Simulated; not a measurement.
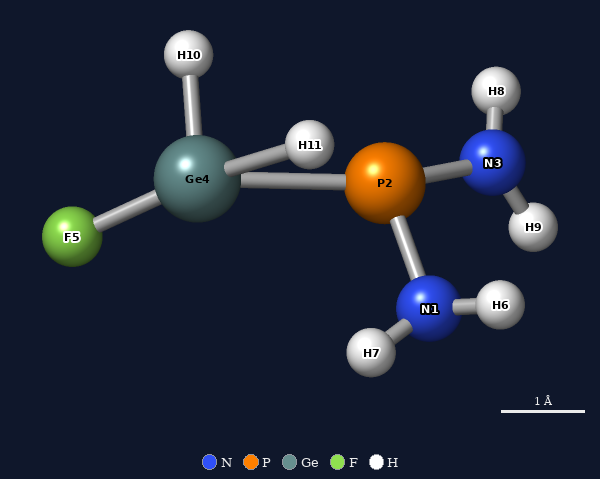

The structure as given in the input (ball-and-stick view, seen at an oblique angle; atoms are numbered from 1 in the order of the input). Sticks mark near contacts.

**Molecular dynamics, with input and output: GePN₂H₆F (part 1 of 3)**

System: GePN₂H₆F.
Method: RKS PBE0-D4/def2-SVP.

It belongs to a series of runs on one base structure; here: dynamics from the highest image of the converged band. Figures and captions count atoms from 1; the log counts them from 0 in places.

## Input file
```yaml
crystal:
  periodic: [false, false, false]
  atoms:
    - { symbol: "N", position_ang: [-1.250616, 0.72499, 0.685017] }
    - { symbol: P, position_ang: [0.278036, 0.117052, 0.238128] }
    - { symbol: "N", position_ang: [0.719144, -0.309595, 1.811086] }
    - { symbol: Ge, position_ang: [0.142574, -0.461877, -1.982424] }
    - { symbol: F, position_ang: [-0.598888, -1.649503, -3.078866] }
    - { symbol: H, position_ang: [-1.20141, 1.561434, 1.263953] }
    - { symbol: H, position_ang: [-1.879281, 0.870221, -0.099924] }
    - { symbol: H, position_ang: [1.634271, -0.717045, 1.964542] }
    - { symbol: H, position_ang: [0.016298, -0.550801, 2.504887] }
    - { symbol: H, position_ang: [1.671724, -0.790419, -2.074565] }
    - { symbol: H, position_ang: [0.533448, 1.148545, -1.211233] }
basis:
  gaussian: { orbitals: def2-SVP }
hamiltonian:
  xc: pbe0
  dispersion: d4
md:
  timestep: 0.5
  n_steps: 197
  ensemble: nve
  temperature: 300.0
  initial_velocities: maxwell_boltzmann
  seed: 7876
```

Machine: 2 threads of Arm Neoverse V1, 24 GiB of memory available, shared host.

Command:
```bash
dft run input.yaml --threads 2 --pin off --max-ram 3072MiB --backend cpu --events-out ev --progress --plain --runs-dir out
```

## The program's output
```
Engine: dft, aarch64-unknown-linux-gnu
Functional definition: PBE0
  parameter a = 0.25
  parameter kappa = 0.804
  parameter beta = 0.06672455060314922
  exchange = (1 - a)*pbe_x(kappa = kappa, mu = beta*pi^2/3) + a*exact_x
  correlation = pbe_c(beta = beta)
1300 factors; integrals over basis functions are off by at most 3.9e-4 eV
mean field evaluation 1: about -71561.0836 eV, gradient 6.8e1 eV
mean field evaluation 2: about -71546.7203 eV, gradient 1.1e2 eV
mean field evaluation 4: about -71569.6308 eV, gradient 5.0e0 eV
mean field evaluation 8: about -71569.6977 eV, gradient 9.9e-2 eV
mean field evaluation 16: about -71569.6977 eV, gradient 3.6e-5 eV
mean field -71569.69769497 eV, -2630.1378786069 hartree, gradient 4.3e-6 eV, S^2 0.000000; 0 other end points of the search recorded, 0 dependent functions left out
the calculation of the forces begins
reference -71569.69772418 eV, -2630.1378796801 hartree; 38, 38 occupied and 84, 84 virtual orbitals, 1300 factors
md step     0: t =     0.00 fs  T =   300.0 K  F+E_penalty+E_count = -71569.91546036 eV  E_kin = 0.349002 eV  conserved = -71569.56645836 eV  (30 SCF iters)
these checks for a lower state are left out or cut short: starts, cluster_reference, orbital_swaps, neighbouring_geometries, increment
1300 factors; integrals over basis functions are off by at most 3.8e-4 eV
mean field -71569.69117061 eV, -2630.1376388409 hartree, gradient 1.4e-5 eV, S^2 0.000000; 0 other end points of the search recorded, 0 dependent functions left out
the calculation of the forces begins
reference -71569.69119991 eV, -2630.1376399176 hartree; 38, 38 occupied and 84, 84 virtual orbitals, 1300 factors
md step     1: t =     0.50 fs  T =   294.4 K  F+E_penalty+E_count = -71569.90883675 eV  E_kin = 0.342545 eV  conserved = -71569.56629209 eV  (31 SCF iters, 3 dispersion substeps)
[... from here on the SCF iterations and repeated set-up lines of each step are left out, up to the last step ...]
md step     2: t =     1.00 fs  T =   279.6 K  F+E_penalty+E_count = -71569.89121373 eV  E_kin = 0.325262 eV  conserved = -71569.56595203 eV  (32 SCF iters, 3 dispersion substeps)
md step     3: t =     1.50 fs  T =   259.8 K  F+E_penalty+E_count = -71569.86779947 eV  E_kin = 0.302225 eV  conserved = -71569.56557416 eV  (32 SCF iters, 3 dispersion substeps)
md step     4: t =     2.00 fs  T =   240.0 K  F+E_penalty+E_count = -71569.84448378 eV  E_kin = 0.279205 eV  conserved = -71569.56527904 eV  (32 SCF iters, 3 dispersion substeps)
md step     5: t =     2.50 fs  T =   224.2 K  F+E_penalty+E_count = -71569.82590850 eV  E_kin = 0.260765 eV  conserved = -71569.56514397 eV  (31 SCF iters, 3 dispersion substeps)
md step     6: t =     3.00 fs  T =   214.1 K  F+E_penalty+E_count = -71569.81420765 eV  E_kin = 0.249013 eV  conserved = -71569.56519433 eV  (31 SCF iters, 3 dispersion substeps)
md step     7: t =     3.50 fs  T =   209.0 K  F+E_penalty+E_count = -71569.80858935 eV  E_kin = 0.243186 eV  conserved = -71569.56540298 eV  (31 SCF iters, 3 dispersion substeps)
md step     8: t =     4.00 fs  T =   206.4 K  F+E_penalty+E_count = -71569.80578663 eV  E_kin = 0.240094 eV  conserved = -71569.56569215 eV  (31 SCF iters, 3 dispersion substeps)
md step     9: t =     4.50 fs  T =   202.3 K  F+E_penalty+E_count = -71569.80132882 eV  E_kin = 0.235385 eV  conserved = -71569.56594364 eV  (31 SCF iters, 3 dispersion substeps)
md step    10: t =     5.00 fs  T =   193.8 K  F+E_penalty+E_count = -71569.79142782 eV  E_kin = 0.225398 eV  conserved = -71569.56602935 eV  (32 SCF iters, 3 dispersion substeps)
md step    11: t =     5.50 fs  T =   179.7 K  F+E_penalty+E_count = -71569.77495313 eV  E_kin = 0.209084 eV  conserved = -71569.56586922 eV  (32 SCF iters, 3 dispersion substeps)
md step    12: t =     6.00 fs  T =   162.5 K  F+E_penalty+E_count = -71569.75458801 eV  E_kin = 0.189090 eV  conserved = -71569.56549768 eV  (31 SCF iters, 3 dispersion substeps)
md step    13: t =     6.50 fs  T =   147.1 K  F+E_penalty+E_count = -71569.73619826 eV  E_kin = 0.171113 eV  conserved = -71569.56508478 eV  (32 SCF iters, 3 dispersion substeps)
md step    14: t =     7.00 fs  T =   138.7 K  F+E_penalty+E_count = -71569.72617329 eV  E_kin = 0.161311 eV  conserved = -71569.56486218 eV  (27 SCF iters, 3 dispersion substeps)
md step    15: t =     7.50 fs  T =   140.1 K  F+E_penalty+E_count = -71569.72791535 eV  E_kin = 0.162940 eV  conserved = -71569.56497500 eV  (25 SCF iters, 3 dispersion substeps)
md step    16: t =     8.00 fs  T =   149.8 K  F+E_penalty+E_count = -71569.73967145 eV  E_kin = 0.174296 eV  conserved = -71569.56537525 eV  (31 SCF iters, 3 dispersion substeps)
md step    17: t =     8.50 fs  T =   162.8 K  F+E_penalty+E_count = -71569.75525873 eV  E_kin = 0.189404 eV  conserved = -71569.56585452 eV  (32 SCF iters, 3 dispersion substeps)
md step    18: t =     9.00 fs  T =   172.8 K  F+E_penalty+E_count = -71569.76720302 eV  E_kin = 0.201017 eV  conserved = -71569.56618569 eV  (32 SCF iters, 3 dispersion substeps)
md step    19: t =     9.50 fs  T =   175.3 K  F+E_penalty+E_count = -71569.77021869 eV  E_kin = 0.203969 eV  conserved = -71569.56624958 eV  (31 SCF iters, 3 dispersion substeps)
md step    20: t =    10.00 fs  T =   169.4 K  F+E_penalty+E_count = -71569.76312157 eV  E_kin = 0.197057 eV  conserved = -71569.56606473 eV  (31 SCF iters, 3 dispersion substeps)
md step    21: t =    10.50 fs  T =   157.2 K  F+E_penalty+E_count = -71569.74863437 eV  E_kin = 0.182893 eV  conserved = -71569.56574162 eV  (32 SCF iters, 3 dispersion substeps)
md step    22: t =    11.00 fs  T =   143.0 K  F+E_penalty+E_count = -71569.73172914 eV  E_kin = 0.166315 eV  conserved = -71569.56541400 eV  (31 SCF iters, 3 dispersion substeps)
md step    23: t =    11.50 fs  T =   130.9 K  F+E_penalty+E_count = -71569.71752831 eV  E_kin = 0.152336 eV  conserved = -71569.56519205 eV  (25 SCF iters, 3 dispersion substeps)
md step    24: t =    12.00 fs  T =   124.1 K  F+E_penalty+E_count = -71569.70953249 eV  E_kin = 0.144392 eV  conserved = -71569.56514016 eV  (25 SCF iters, 3 dispersion substeps)
md step    25: t =    12.50 fs  T =   123.2 K  F+E_penalty+E_count = -71569.70856851 eV  E_kin = 0.143298 eV  conserved = -71569.56527032 eV  (26 SCF iters, 3 dispersion substeps)
md step    26: t =    13.00 fs  T =   126.4 K  F+E_penalty+E_count = -71569.71259575 eV  E_kin = 0.147055 eV  conserved = -71569.56554073 eV  (26 SCF iters, 3 dispersion substeps)
md step    27: t =    13.50 fs  T =   130.3 K  F+E_penalty+E_count = -71569.71739760 eV  E_kin = 0.151539 eV  conserved = -71569.56585820 eV  (32 SCF iters, 3 dispersion substeps)
md step    28: t =    14.00 fs  T =   130.7 K  F+E_penalty+E_count = -71569.71809383 eV  E_kin = 0.152001 eV  conserved = -71569.56609309 eV  (32 SCF iters, 3 dispersion substeps)
md step    29: t =    14.50 fs  T =   124.7 K  F+E_penalty+E_count = -71569.71119562 eV  E_kin = 0.145078 eV  conserved = -71569.56611789 eV  (31 SCF iters, 3 dispersion substeps)
md step    30: t =    15.00 fs  T =   112.3 K  F+E_penalty+E_count = -71569.69654907 eV  E_kin = 0.130675 eV  conserved = -71569.56587381 eV  (32 SCF iters, 3 dispersion substeps)
md step    31: t =    15.50 fs  T =    96.9 K  F+E_penalty+E_count = -71569.67814446 eV  E_kin = 0.112709 eV  conserved = -71569.56543516 eV  (32 SCF iters, 3 dispersion substeps)
md step    32: t =    16.00 fs  T =    84.1 K  F+E_penalty+E_count = -71569.66288066 eV  E_kin = 0.097874 eV  conserved = -71569.56500705 eV  (26 SCF iters, 3 dispersion substeps)
md step    33: t =    16.50 fs  T =    79.6 K  F+E_penalty+E_count = -71569.65738480 eV  E_kin = 0.092561 eV  conserved = -71569.56482333 eV  (26 SCF iters, 3 dispersion substeps)
md step    34: t =    17.00 fs  T =    85.5 K  F+E_penalty+E_count = -71569.66448249 eV  E_kin = 0.099492 eV  conserved = -71569.56499044 eV  (26 SCF iters, 3 dispersion substeps)
md step    35: t =    17.50 fs  T =    99.9 K  F+E_penalty+E_count = -71569.68160155 eV  E_kin = 0.116190 eV  conserved = -71569.56541176 eV  (27 SCF iters, 3 dispersion substeps)
md step    36: t =    18.00 fs  T =   117.2 K  F+E_penalty+E_count = -71569.70221809 eV  E_kin = 0.136359 eV  conserved = -71569.56585935 eV  (32 SCF iters, 3 dispersion substeps)
md step    37: t =    18.50 fs  T =   131.7 K  F+E_penalty+E_count = -71569.71929698 eV  E_kin = 0.153170 eV  conserved = -71569.56612675 eV  (31 SCF iters, 3 dispersion substeps)
md step    38: t =    19.00 fs  T =   139.6 K  F+E_penalty+E_count = -71569.72848755 eV  E_kin = 0.162355 eV  conserved = -71569.56613243 eV  (32 SCF iters, 3 dispersion substeps)
md step    39: t =    19.50 fs  T =   140.6 K  F+E_penalty+E_count = -71569.72947071 eV  E_kin = 0.163545 eV  conserved = -71569.56592545 eV  (32 SCF iters, 3 dispersion substeps)
md step    40: t =    20.00 fs  T =   137.3 K  F+E_penalty+E_count = -71569.72530364 eV  E_kin = 0.159679 eV  conserved = -71569.56562453 eV  (32 SCF iters, 3 dispersion substeps)
md step    41: t =    20.50 fs  T =   133.5 K  F+E_penalty+E_count = -71569.72061226 eV  E_kin = 0.155257 eV  conserved = -71569.56535486 eV  (31 SCF iters, 3 dispersion substeps)
md step    42: t =    21.00 fs  T =   132.7 K  F+E_penalty+E_count = -71569.71961227 eV  E_kin = 0.154403 eV  conserved = -71569.56520911 eV  (27 SCF iters, 3 dispersion substeps)
md step    43: t =    21.50 fs  T =   137.0 K  F+E_penalty+E_count = -71569.72460496 eV  E_kin = 0.159373 eV  conserved = -71569.56523210 eV  (27 SCF iters, 3 dispersion substeps)
md step    44: t =    22.00 fs  T =   146.0 K  F+E_penalty+E_count = -71569.73523123 eV  E_kin = 0.169812 eV  conserved = -71569.56541881 eV  (32 SCF iters, 3 dispersion substeps)
md step    45: t =    22.50 fs  T =   157.2 K  F+E_penalty+E_count = -71569.74855960 eV  E_kin = 0.182847 eV  conserved = -71569.56571255 eV  (32 SCF iters, 3 dispersion substeps)
md step    46: t =    23.00 fs  T =   166.8 K  F+E_penalty+E_count = -71569.76001063 eV  E_kin = 0.193999 eV  conserved = -71569.56601121 eV  (32 SCF iters, 3 dispersion substeps)
md step    47: t =    23.50 fs  T =   170.9 K  F+E_penalty+E_count = -71569.76500246 eV  E_kin = 0.198816 eV  conserved = -71569.56618606 eV  (32 SCF iters, 3 dispersion substeps)
md step    48: t =    24.00 fs  T =   167.5 K  F+E_penalty+E_count = -71569.76096433 eV  E_kin = 0.194836 eV  conserved = -71569.56612849 eV  (31 SCF iters, 3 dispersion substeps)
md step    49: t =    24.50 fs  T =   157.4 K  F+E_penalty+E_count = -71569.74897975 eV  E_kin = 0.183166 eV  conserved = -71569.56581353 eV  (31 SCF iters, 3 dispersion substeps)
md step    50: t =    25.00 fs  T =   145.0 K  F+E_penalty+E_count = -71569.73408600 eV  E_kin = 0.168740 eV  conserved = -71569.56534582 eV  (32 SCF iters, 3 dispersion substeps)
md step    51: t =    25.50 fs  T =   136.4 K  F+E_penalty+E_count = -71569.72359208 eV  E_kin = 0.158658 eV  conserved = -71569.56493382 eV  (33 SCF iters, 3 dispersion substeps)
md step    52: t =    26.00 fs  T =   136.8 K  F+E_penalty+E_count = -71569.72388442 eV  E_kin = 0.159109 eV  conserved = -71569.56477520 eV  (32 SCF iters, 3 dispersion substeps)
md step    53: t =    26.50 fs  T =   148.3 K  F+E_penalty+E_count = -71569.73744168 eV  E_kin = 0.172514 eV  conserved = -71569.56492814 eV  (31 SCF iters, 3 dispersion substeps)
md step    54: t =    27.00 fs  T =   169.1 K  F+E_penalty+E_count = -71569.76194500 eV  E_kin = 0.196667 eV  conserved = -71569.56527751 eV  (32 SCF iters, 3 dispersion substeps)
md step    55: t =    27.50 fs  T =   194.6 K  F+E_penalty+E_count = -71569.79199773 eV  E_kin = 0.226377 eV  conserved = -71569.56562088 eV  (32 SCF iters, 3 dispersion substeps)
md step    56: t =    28.00 fs  T =   220.4 K  F+E_penalty+E_count = -71569.82219971 eV  E_kin = 0.256404 eV  conserved = -71569.56579617 eV  (33 SCF iters, 3 dispersion substeps)
md step    57: t =    28.50 fs  T =   244.1 K  F+E_penalty+E_count = -71569.84967584 eV  E_kin = 0.283921 eV  conserved = -71569.56575490 eV  (32 SCF iters, 3 dispersion substeps)
md step    58: t =    29.00 fs  T =   265.9 K  F+E_penalty+E_count = -71569.87491823 eV  E_kin = 0.309366 eV  conserved = -71569.56555250 eV  (32 SCF iters, 3 dispersion substeps)
md step    59: t =    29.50 fs  T =   288.6 K  F+E_penalty+E_count = -71569.90100703 eV  E_kin = 0.335711 eV  conserved = -71569.56529617 eV  (31 SCF iters, 3 dispersion substeps)
md step    60: t =    30.00 fs  T =   315.4 K  F+E_penalty+E_count = -71569.93196758 eV  E_kin = 0.366875 eV  conserved = -71569.56509263 eV  (31 SCF iters, 3 dispersion substeps)
md step    61: t =    30.50 fs  T =   349.0 K  F+E_penalty+E_count = -71569.97106582 eV  E_kin = 0.406046 eV  conserved = -71569.56501962 eV  (30 SCF iters, 3 dispersion substeps)
md step    62: t =    31.00 fs  T =   390.6 K  F+E_penalty+E_count = -71570.01954766 eV  E_kin = 0.454436 eV  conserved = -71569.56511211 eV  (32 SCF iters, 3 dispersion substeps)
md step    63: t =    31.50 fs  T =   439.0 K  F+E_penalty+E_count = -71570.07606486 eV  E_kin = 0.510707 eV  conserved = -71569.56535738 eV  (31 SCF iters, 3 dispersion substeps)
md step    64: t =    32.00 fs  T =   491.0 K  F+E_penalty+E_count = -71570.13687834 eV  E_kin = 0.571183 eV  conserved = -71569.56569510 eV  (31 SCF iters, 3 dispersion substeps)
md step    65: t =    32.50 fs  T =   542.2 K  F+E_penalty+E_count = -71570.19684121 eV  E_kin = 0.630819 eV  conserved = -71569.56602209 eV  (30 SCF iters, 3 dispersion substeps)
md step    66: t =    33.00 fs  T =   588.7 K  F+E_penalty+E_count = -71570.25103527 eV  E_kin = 0.684819 eV  conserved = -71569.56621591 eV  (31 SCF iters, 3 dispersion substeps)
md step    67: t =    33.50 fs  T =   627.9 K  F+E_penalty+E_count = -71570.29666046 eV  E_kin = 0.730475 eV  conserved = -71569.56618579 eV  (31 SCF iters, 3 dispersion substeps)
md step    68: t =    34.00 fs  T =   660.6 K  F+E_penalty+E_count = -71570.33441376 eV  E_kin = 0.768488 eV  conserved = -71569.56592573 eV  (31 SCF iters, 3 dispersion substeps)
md step    69: t =    34.50 fs  T =   690.2 K  F+E_penalty+E_count = -71570.36849120 eV  E_kin = 0.802940 eV  conserved = -71569.56555170 eV  (31 SCF iters, 3 dispersion substeps)
md step    70: t =    35.00 fs  T =   721.6 K  F+E_penalty+E_count = -71570.40476483 eV  E_kin = 0.839505 eV  conserved = -71569.56525951 eV  (31 SCF iters, 3 dispersion substeps)
md step    71: t =    35.50 fs  T =   758.7 K  F+E_penalty+E_count = -71570.44779988 eV  E_kin = 0.882584 eV  conserved = -71569.56521597 eV  (31 SCF iters, 3 dispersion substeps)
md step    72: t =    36.00 fs  T =   801.9 K  F+E_penalty+E_count = -71570.49836203 eV  E_kin = 0.932911 eV  conserved = -71569.56545079 eV  (31 SCF iters, 3 dispersion substeps)
md step    73: t =    36.50 fs  T =   848.5 K  F+E_penalty+E_count = -71570.55297757 eV  E_kin = 0.987134 eV  conserved = -71569.56584366 eV  (31 SCF iters, 3 dispersion substeps)
md step    74: t =    37.00 fs  T =   893.6 K  F+E_penalty+E_count = -71570.60574704 eV  E_kin = 1.039536 eV  conserved = -71569.56621100 eV  (31 SCF iters, 3 dispersion substeps)
md step    75: t =    37.50 fs  T =   932.4 K  F+E_penalty+E_count = -71570.65114517 eV  E_kin = 1.084729 eV  conserved = -71569.56641581 eV  (31 SCF iters, 3 dispersion substeps)
md step    76: t =    38.00 fs  T =   962.5 K  F+E_penalty+E_count = -71570.68616304 eV  E_kin = 1.119740 eV  conserved = -71569.56642297 eV  (31 SCF iters, 3 dispersion substeps)
md step    77: t =    38.50 fs  T =   983.9 K  F+E_penalty+E_count = -71570.71091642 eV  E_kin = 1.144632 eV  conserved = -71569.56628416 eV  (31 SCF iters, 3 dispersion substeps)
md step    78: t =    39.00 fs  T =   998.7 K  F+E_penalty+E_count = -71570.72787765 eV  E_kin = 1.161786 eV  conserved = -71569.56609147 eV  (30 SCF iters, 3 dispersion substeps)
md step    79: t =    39.50 fs  T =  1009.6 K  F+E_penalty+E_count = -71570.74042379 eV  E_kin = 1.174489 eV  conserved = -71569.56593505 eV  (30 SCF iters, 3 dispersion substeps)
md step    80: t =    40.00 fs  T =  1019.0 K  F+E_penalty+E_count = -71570.75137489 eV  E_kin = 1.185496 eV  conserved = -71569.56587858 eV  (30 SCF iters, 3 dispersion substeps)
md step    81: t =    40.50 fs  T =  1028.1 K  F+E_penalty+E_count = -71570.76194003 eV  E_kin = 1.195990 eV  conserved = -71569.56594989 eV  (30 SCF iters, 3 dispersion substeps)
md step    82: t =    41.00 fs  T =  1035.9 K  F+E_penalty+E_count = -71570.77126390 eV  E_kin = 1.205131 eV  conserved = -71569.56613276 eV  (30 SCF iters, 3 dispersion substeps)
md step    83: t =    41.50 fs  T =  1040.4 K  F+E_penalty+E_count = -71570.77667003 eV  E_kin = 1.210299 eV  conserved = -71569.56637059 eV  (31 SCF iters, 3 dispersion substeps)
md step    84: t =    42.00 fs  T =  1038.4 K  F+E_penalty+E_count = -71570.77458560 eV  E_kin = 1.208014 eV  conserved = -71569.56657135 eV  (31 SCF iters, 3 dispersion substeps)
```

The PBE0-D4/def2-SVP dynamics run behind this (11 atoms in its input) needed 13 min of wall time on 2 threads of Arm Neoverse V1. The machine was shared, so the time is rough. The program was a development build.
